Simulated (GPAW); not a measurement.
# Property calculation of GaH5O

The run: property calculation of GaH5O, SMILES [OH2+][GaH3-]. Method and program: PBE/dzp, scalar-relativistic datasets (GPAW 26.7.0).

The geometry comes from this level: PBE0-D4/def2-TZVP.

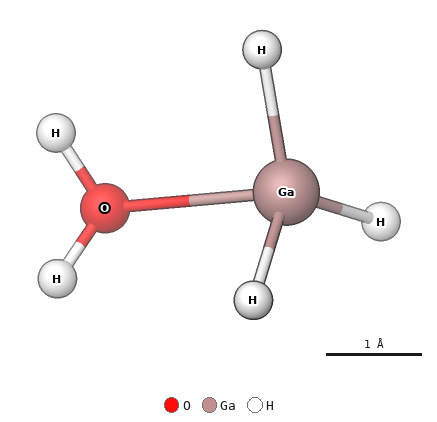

Fig. 1: The structure (ball-and-stick view, seen at a tilt). Sticks mark near contacts.

## The input (gs.py)
```python
import numpy as np
from ase import Atoms
from ase.units import Debye
from gpaw import GPAW

# Geometry
atoms = Atoms('OGaHHHHH',
    positions=[[ -0.245000,  -1.218100,  -0.170400],
               [  0.157500,   0.941300,  -0.135800],
               [ -0.952900,  -1.404300,   0.454600],
               [  0.531600,  -1.693700,   0.141100],
               [  0.082000,   1.250600,  -1.673300],
               [ -1.084700,   1.265700,   0.785600],
               [  1.572600,   0.790500,   0.552500]])
atoms.center(vacuum=4.5)

# Ground state
calc = GPAW(mode='lcao', basis='dzp', h=0.18, xc='PBE', maxiter=150, txt='-')
atoms.calc = calc

energy = atoms.get_potential_energy()
print(f'Energy: {energy:.5f} eV')
forces = atoms.get_forces()
print('Forces (eV/Ang)')
for symbol, f in zip(atoms.symbols, forces):
    print(f'{symbol:2} {f[0]:9.4f} {f[1]:9.4f} {f[2]:9.4f}')
dipole = atoms.get_dipole_moment() / Debye
print(f'Dipole                  {np.linalg.norm(dipole):.3f} D')
homo, lumo = calc.get_homo_lumo()
print(f'HOMO = {homo:.3f} eV')
print(f'LUMO                    {lumo:.3f} eV')
print(f'Gap = {lumo - homo:.3f} eV')
```

Launched with:
```bash
python gs.py
```

## What the program printed
```
__  _  _
 | _ |_)|_||  |
 |__||  | ||/\| - 26.7.0

units:  Angstrom and eV
cores:  1
OpenMP: False

Versions:
  Python: 3.12.14
  ASE:    3.29.0
  Numpy:  2.5.5
  Scipy:  1.18.1
  Libxc:  7.0.0

        _gpaw.cpython-312-x86_64-linux-gnu.so

Input parameters:
  mode=LCAO(),
  basis={'default': 'dzp'},
  h=0.18,
  maxiter=150,
  xc=XC(name='PBE')
        .----------------------------.
       /|                            |
      / |                            |
     /  |                            |
    /   |                            |
   /    |                            |
  /     |                            |
 *      |                            |
 |      |        H                   |
 |      |          Ga  H             |
 |      |      H                     |
 |      |        O H                 |
 |      |                            |
 |      |                            |
 |      .----------------------------.
 |     /                            /
 |    /                            /
 |   /                            /
 |  /                            /
 | /                            /
 |/                            /
 *----------------------------*

Atoms  # Å, Bohr magnetons
|   | symbol |        x |        y |        z |    initial magnetic moments |
|---|--------|----------|----------|----------|-----------------------------|
| 0 |      O | 5.339700 | 4.975600 | 6.002900 | ( 0.0000,  0.0000,  0.0000) |
| 1 |     Ga | 5.742200 | 7.135000 | 6.037500 | ( 0.0000,  0.0000,  0.0000) |
| 2 |      H | 4.631800 | 4.789400 | 6.627900 | ( 0.0000,  0.0000,  0.0000) |
| 3 |      H | 6.116300 | 4.500000 | 6.314400 | ( 0.0000,  0.0000,  0.0000) |
| 4 |      H | 5.666700 | 7.444300 | 4.500000 | ( 0.0000,  0.0000,  0.0000) |
| 5 |      H | 4.500000 | 7.459400 | 6.958900 | ( 0.0000,  0.0000,  0.0000) |
| 6 |      H | 7.157300 | 6.984200 | 6.725800 | ( 0.0000,  0.0000,  0.0000) |

Unit cell  # Å
| periodic |         x |         y |         z |   lengths |    angles |
|----------|-----------|-----------|-----------|-----------|-----------|
|       no | 11.657300 |  0.000000 |  0.000000 | 11.657300 | 90.000000 |
|       no |  0.000000 | 11.959400 |  0.000000 | 11.959400 | 90.000000 |
|       no |  0.000000 |  0.000000 | 11.458900 | 11.458900 | 90.000000 |

Number of symmetries: 1
Symmetry operations  # r_c * U_cc + t_c -> r_c
|   | kind |            matrix            |
|---|------|------------------------------|
| 0 |  E   |  1, 0, 0,  0, 1, 0,  0, 0, 1 |

BZ-sampling:
  Number of BZ points: 1
  Number of IBZ points: 1

  Monkhorst-Pack size: [1, 1, 1]
  Monkhorst-Pack shift: [0, 0, 0]

K-points  # in reciprocal-cell coordinates
|   |                                coordinates |     weight |
|---|--------------------------------------------|------------|
| 0 | (  0.00000000,   0.00000000,   0.00000000) | 1.00000000 |

basis functions: 51
Spin-components: 1 (collinear spins)
Bands:           13
Projectors:      25
Spin-degeneracy: 2
Datatype:        <class 'float'>

  Storage: CPU
  Wave functions: 5_304 bytes (5_304 per core)

Parallelization:
  kpt:    1
  domain: 1
  band:   1

Density:
  Valence electrons: 14.0
  Components: 1
  Grid points: [64 68 64]
  Charge: 0.0  # |e|

Potential:
  Grid points: [64 68 64]

species:
  O:
    name:    Oxygen
    Z:       8.0
    valence: 6
    core:    2
    charge:  0.0  # [|e|]
    file:    O.PBE.gz
    compensation charges:
      type: gauss
      rc: 0.21  # [Å]
      lmax: 2
    cutoffs:
      filter: 1.17  # [Å]
      core: 0.83  # [Å]
    projectors
    | kind |    occ | energy [eV] | rcut [Å] |
    |------|--------|-------------|----------|
    |   2s |  2.000 |     -23.961 |    0.688 |
    |   2p |  4.000 |      -9.029 |    0.598 |
    |    s |        |       3.251 |    0.688 |
    |    p |        |      18.182 |    0.598 |
    |    d |        |       0.000 |    0.619 |

    LCAO basis set for O:
      Name: dzp
      File: O.dzp.basis.gz
      Number of radial functions: 5
      Number of spherical harmonics: 13
        l=0, rc=4.3438 Bohr: 2s-sz confined orbital
        l=1, rc=5.3906 Bohr: 2p-sz confined orbital
        l=0, rc=2.2969 Bohr: 2s-dz split-valence wave
        l=1, rc=2.8906 Bohr: 2p-dz split-valence wave
        l=2, rc=5.3906 Bohr: d-type Gaussian polarization
      Number of RI-basis functions 0

  Ga:
    name:    Gallium
    Z:       31.0
    valence: 3
    core:    28
    charge:  0.0  # [|e|]
    file:    Ga.PBE.gz
    compensation charges:
      type: gauss
      rc: 0.37  # [Å]
      lmax: 2
    cutoffs:
      filter: 2.06  # [Å]
      core: 4.17  # [Å]
    projectors
    | kind |    occ | energy [eV] | rcut [Å] |
    |------|--------|-------------|----------|
    |   4s |  2.000 |      -8.945 |    1.164 |
    |   4p |  1.000 |      -2.580 |    1.164 |
    |    s |        |      18.266 |    1.164 |
    |    p |        |      24.631 |    1.164 |
    |    d |        |       0.000 |    1.164 |

    LCAO basis set for Ga:
      Name: dzp
      File: Ga.dzp.basis.gz
      Number of radial functions: 5
      Number of spherical harmonics: 13
        l=0, rc=7.2656 Bohr: 4s-sz confined orbital
        l=1, rc=10.3438 Bohr: 4p-sz confined orbital
        l=0, rc=4.1406 Bohr: 4s-dz split-valence wave
        l=1, rc=6.0938 Bohr: 4p-dz split-valence wave
        l=2, rc=10.3438 Bohr: d-type Gaussian polarization
      Number of RI-basis functions 0

  H:
    name:    Hydrogen
    Z:       1.0
    valence: 1
    core:    0
    charge:  0.0  # [|e|]
    file:    H.PBE.gz
    compensation charges:
      type: gauss
      rc: 0.15  # [Å]
      lmax: 2
    cutoffs:
      filter: 0.85  # [Å]
      core: 0.53  # [Å]
    projectors
    | kind |    occ | energy [eV] | rcut [Å] |
    |------|--------|-------------|----------|
    |   1s |  1.000 |      -6.494 |    0.476 |
    |    s |        |      20.717 |    0.476 |
    |    p |        |       0.000 |    0.476 |

    LCAO basis set for H:
      Name: dzp
      File: H.dzp.basis.gz
      Number of radial functions: 3
      Number of spherical harmonics: 5
        l=0, rc=6.4219 Bohr: 1s-sz confined orbital
        l=0, rc=3.6094 Bohr: 1s-dz split-valence wave
        l=1, rc=6.4219 Bohr: p-type Gaussian polarization
      Number of RI-basis functions 0

Reference energy: -54987.974641  # eV

eigensolver:
  <gpaw.new.lcao.eigensolver.LCAOEigensolver object at 0x7b6e43178b90>
density mixing:
  MSR1-Mixer
  Pratt-step length: 0.05
  Maximum mixing coefficient: 0.75
  Old densities: 10
  SVD Regularization: 0.005
  Good broyden scale: 1.0
  Trust region scale: 1.0
  Backstep threshold: 4.0
  History deletion threshold: 6.0
  Fourier metric: weight=20.0, sigma=0.015

occupation numbers:
  # Zero width

FastPoissonSolver using
    Stencil: 6*3+1=19 point O(h^6) finite-difference Laplacian
    FFT axes: []
    FST axes: [np.int64(0), np.int64(2), np.int64(1)]

xc functional:
  name: PBE with 2 nearest neighbor stencil
interpolation: tri-quintic # 5. degree polynomial

        .----------------------------.
       /|                            |
      / |                            |
     /  |                            |
    /   |                            |
   /    |                            |
  /     |                            |
 *      |                            |
 |      |        H                   |
 |      |          Ga  H             |
 |      |      H                     |
 |      |        O H                 |
 |      |                            |
 |      |                            |
 |      .----------------------------.
 |     /                            /
 |    /                            /
 |   /                            /
 |  /                            /
 | /                            /
 |/                            /
 *----------------------------*

Atoms  # Å, Bohr magnetons
|   | symbol |        x |        y |        z |    initial magnetic moments |
|---|--------|----------|----------|----------|-----------------------------|
| 0 |      O | 5.339700 | 4.975600 | 6.002900 | ( 0.0000,  0.0000,  0.0000) |
| 1 |     Ga | 5.742200 | 7.135000 | 6.037500 | ( 0.0000,  0.0000,  0.0000) |
| 2 |      H | 4.631800 | 4.789400 | 6.627900 | ( 0.0000,  0.0000,  0.0000) |
| 3 |      H | 6.116300 | 4.500000 | 6.314400 | ( 0.0000,  0.0000,  0.0000) |
| 4 |      H | 5.666700 | 7.444300 | 4.500000 | ( 0.0000,  0.0000,  0.0000) |
| 5 |      H | 4.500000 | 7.459400 | 6.958900 | ( 0.0000,  0.0000,  0.0000) |
| 6 |      H | 7.157300 | 6.984200 | 6.725800 | ( 0.0000,  0.0000,  0.0000) |

Unit cell  # Å
| periodic |         x |         y |         z |   lengths |    angles |
|----------|-----------|-----------|-----------|-----------|-----------|
|       no | 11.657300 |  0.000000 |  0.000000 | 11.657300 | 90.000000 |
|       no |  0.000000 | 11.959400 |  0.000000 | 11.959400 | 90.000000 |
|       no |  0.000000 |  0.000000 | 11.458900 | 11.458900 | 90.000000 |

Number of symmetries: 1
Symmetry operations  # r_c * U_cc + t_c -> r_c
|   | kind |            matrix            |
|---|------|------------------------------|
| 0 |  E   |  1, 0, 0,  0, 1, 0,  0, 0, 1 |

BZ-sampling:
  Number of BZ points: 1
  Number of IBZ points: 1

  Monkhorst-Pack size: [1, 1, 1]
  Monkhorst-Pack shift: [0, 0, 0]

K-points  # in reciprocal-cell coordinates
|   |                                coordinates |     weight |
|---|--------------------------------------------|------------|
| 0 | (  0.00000000,   0.00000000,   0.00000000) | 1.00000000 |

basis functions: 51
Spin-components: 1 (collinear spins)
Bands:           13
Projectors:      25
Spin-degeneracy: 2
Datatype:        <class 'float'>

  Storage: CPU
  Wave functions: 5_304 bytes (5_304 per core)

Parallelization:
  kpt:    1
  domain: 1
  band:   1

Density:
  Valence electrons: 14.0
  Components: 1
  Grid points: [64 68 64]
  Charge: 0.0  # |e|

Potential:
  Grid points: [64 68 64]

species:
  O:
    name:    Oxygen
    Z:       8.0
    valence: 6
    core:    2
    charge:  0.0  # [|e|]
    file:    O.PBE.gz
    compensation charges:
      type: gauss
      rc: 0.21  # [Å]
      lmax: 2
    cutoffs:
      filter: 1.17  # [Å]
      core: 0.83  # [Å]
    projectors
    | kind |    occ | energy [eV] | rcut [Å] |
    |------|--------|-------------|----------|
    |   2s |  2.000 |     -23.961 |    0.688 |
    |   2p |  4.000 |      -9.029 |    0.598 |
    |    s |        |       3.251 |    0.688 |
    |    p |        |      18.182 |    0.598 |
    |    d |        |       0.000 |    0.619 |

    LCAO basis set for O:
      Name: dzp
      File: O.dzp.basis.gz
      Number of radial functions: 5
      Number of spherical harmonics: 13
        l=0, rc=4.3438 Bohr: 2s-sz confined orbital
        l=1, rc=5.3906 Bohr: 2p-sz confined orbital
        l=0, rc=2.2969 Bohr: 2s-dz split-valence wave
        l=1, rc=2.8906 Bohr: 2p-dz split-valence wave
        l=2, rc=5.3906 Bohr: d-type Gaussian polarization
      Number of RI-basis functions 0

  Ga:
    name:    Gallium
    Z:       31.0
    valence: 3
    core:    28
    charge:  0.0  # [|e|]
    file:    Ga.PBE.gz
    compensation charges:
      type: gauss
      rc: 0.37  # [Å]
      lmax: 2
    cutoffs:
      filter: 2.06  # [Å]
      core: 4.17  # [Å]
    projectors
    | kind |    occ | energy [eV] | rcut [Å] |
    |------|--------|-------------|----------|
    |   4s |  2.000 |      -8.945 |    1.164 |
    |   4p |  1.000 |      -2.580 |    1.164 |
    |    s |        |      18.266 |    1.164 |
    |    p |        |      24.631 |    1.164 |
    |    d |        |       0.000 |    1.164 |

    LCAO basis set for Ga:
      Name: dzp
      File: Ga.dzp.basis.gz
      Number of radial functions: 5
      Number of spherical harmonics: 13
        l=0, rc=7.2656 Bohr: 4s-sz confined orbital
        l=1, rc=10.3438 Bohr: 4p-sz confined orbital
        l=0, rc=4.1406 Bohr: 4s-dz split-valence wave
        l=1, rc=6.0938 Bohr: 4p-dz split-valence wave
        l=2, rc=10.3438 Bohr: d-type Gaussian polarization
      Number of RI-basis functions 0

  H:
    name:    Hydrogen
    Z:       1.0
    valence: 1
    core:    0
    charge:  0.0  # [|e|]
    file:    H.PBE.gz
    compensation charges:
      type: gauss
      rc: 0.15  # [Å]
      lmax: 2
    cutoffs:
      filter: 0.85  # [Å]
      core: 0.53  # [Å]
    projectors
    | kind |    occ | energy [eV] | rcut [Å] |
    |------|--------|-------------|----------|
    |   1s |  1.000 |      -6.494 |    0.476 |
    |    s |        |      20.717 |    0.476 |
    |    p |        |       0.000 |    0.476 |

    LCAO basis set for H:
      Name: dzp
      File: H.dzp.basis.gz
      Number of radial functions: 3
      Number of spherical harmonics: 5
        l=0, rc=6.4219 Bohr: 1s-sz confined orbital
        l=0, rc=3.6094 Bohr: 1s-dz split-valence wave
        l=1, rc=6.4219 Bohr: p-type Gaussian polarization
      Number of RI-basis functions 0

Reference energy: -54987.974641  # eV

eigensolver:
  <gpaw.new.lcao.eigensolver.LCAOEigensolver object at 0x7b6e40f704d0>
density mixing:
  MSR1-Mixer
  Pratt-step length: 0.05
  Maximum mixing coefficient: 0.75
  Old densities: 10
  SVD Regularization: 0.005
  Good broyden scale: 1.0
  Trust region scale: 1.0
  Backstep threshold: 4.0
  History deletion threshold: 6.0
  Fourier metric: weight=20.0, sigma=0.015

occupation numbers:
  # Zero width

FastPoissonSolver using
    Stencil: 6*3+1=19 point O(h^6) finite-difference Laplacian
    FFT axes: []
    FST axes: [np.int64(0), np.int64(2), np.int64(1)]

xc functional:
  name: PBE with 2 nearest neighbor stencil
interpolation: tri-quintic # 5. degree polynomial

Initialization done in: 9.849 s

convergence criteria:
- Maximum [total energy] change in last 3 cyles: 0.0005 eV / valence electron
- Maximum integral of absolute [dens]ity change: 0.0001 electrons / valence electron
- Maximum integral of absolute [eigenst]ate change: 4e-08 eV^2 / valence electron
maximum number of iterations: 150

SCF iterations
|iter     |     time |      energy | eigst |  dens |
|---------|----------|-------------|-------|-------|
|iter:   1| 00:00:10 |  -26.809137 |      c|       |
|iter:   2| 00:00:12 |  -26.508896 |      c| -0.64 |
|iter:   3| 00:00:13 |  -25.091311 |      c| -0.68 |
|iter:   4| 00:00:14 |  -25.056255 |      c| -1.30 |
|iter:   5| 00:00:15 |  -25.051989 |      c| -1.77 |
|iter:   6| 00:00:16 |  -25.051846c|      c| -2.18 |
|iter:   7| 00:00:17 |  -25.051845c|      c| -3.24 |
|iter:   8| 00:00:19 |  -25.051845c|      c| -3.99 |
|iter:   9| 00:00:20 |  -25.051845c|      c| -4.72c|

Converged in 9 steps
SCF loop duration: 9.628 s (1.070 s/step)
Energy contributions relative to reference atoms: (reference = -54987.974641)

Energy contributions:
  Kinetic:          38.324754
  Coulomb:         -38.653072
  Zero:              0.246863
  External:          0.000000
  Xc:              -24.970389
  Entropy:           0.000000
  Spinorbit:         0.000000
  ----------------------------
  Free energy:     -25.051845
  Extrapolated:    -25.051845

dipole moment: (-0.082252, -0.752036, 0.257577)  # |e|*Ang

Fermi level: -3.751
Eigenvalues  # (at kpt = [0.000, 0.000, 0.000])
| band index |      eig [eV] | occ [0-2] |
|------------|---------------|-----------|
|          0 |       -27.102 |     2.000 |
|          1 |       -14.913 |     2.000 |
|          2 |       -11.991 |     2.000 |
|          3 |       -10.181 |     2.000 |
|          4 |        -8.723 |     2.000 |
|          5 |        -6.571 |     2.000 |
|          6 |        -6.485 |     2.000 |
|          7 |        -1.017 |     0.000 |
|          8 |         1.062 |     0.000 |
|          9 |         1.586 |     0.000 |
|         10 |         2.131 |     0.000 |
|         11 |         2.593 |     0.000 |
|         12 |         2.691 |     0.000 |

Gap: 5.468 eV
Transition (v -> c):
  (s=0, k=0, n=6, [0.00, 0.00, 0.00]) -> (s=0, k=0, n=7, [0.00, 0.00, 0.00])
No difference between direct/indirect transitions
vacuum-level: 0.000  # V
Energy: -25.05185 eV

Forces  # eV/Ang
|        x |        y |        z |
|----------|----------|----------|
| -0.20062 |  0.65017 | -1.35034 |  # O    0
|  0.01098 | -0.00670 |  0.04589 |  # Ga   1
| -0.83245 | -0.25759 |  0.83625 |  # H    2
|  0.93563 | -0.60236 |  0.47273 |  # H    3
| -0.02474 |  0.10863 | -0.54934 |  # H    4
| -0.42611 |  0.14527 |  0.30757 |  # H    5
|  0.48851 | -0.01987 |  0.22935 |  # H    6

Force computation time: 0.357  # s
Forces (eV/Ang)
O    -0.2006    0.6502   -1.3503
Ga    0.0110   -0.0067    0.0459
H    -0.8325   -0.2576    0.8362
H     0.9356   -0.6024    0.4727
H    -0.0247    0.1086   -0.5493
H    -0.4261    0.1453    0.3076
H     0.4885   -0.0199    0.2293
Dipole                  3.839 D
HOMO = -6.485 eV
LUMO                    -1.017 eV
Gap = 5.468 eV
```

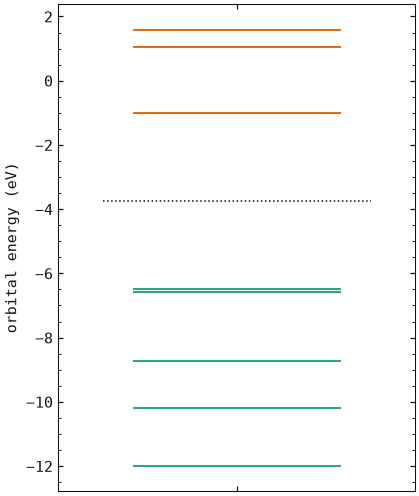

Fig. 2: Orbital energies near the frontier; the dotted line parts filled from empty levels, and levels within 0.02 eV of each other stand side by side. Highest filled −6.49 eV, lowest empty −1.02 eV, 5.47 eV apart.

## Key numbers

| quantity | value |
| --- | --- |
| outcome | converged |
| energy relative to the program's reference atoms | −25.0518 eV |
| basis functions | 51 |
| largest force | 1.512 eV/Å |
| HOMO | −6.49 eV |
| LUMO | −1.02 eV |
| dipole moment | 3.84 D |
| hardware | 1 thread of Intel Xeon @ 2.50GHz (Skylake/Cascade Lake), 12 GiB of memory available, shared host |
| wall time | 21 s |
| peak memory | 0.69 GiB |
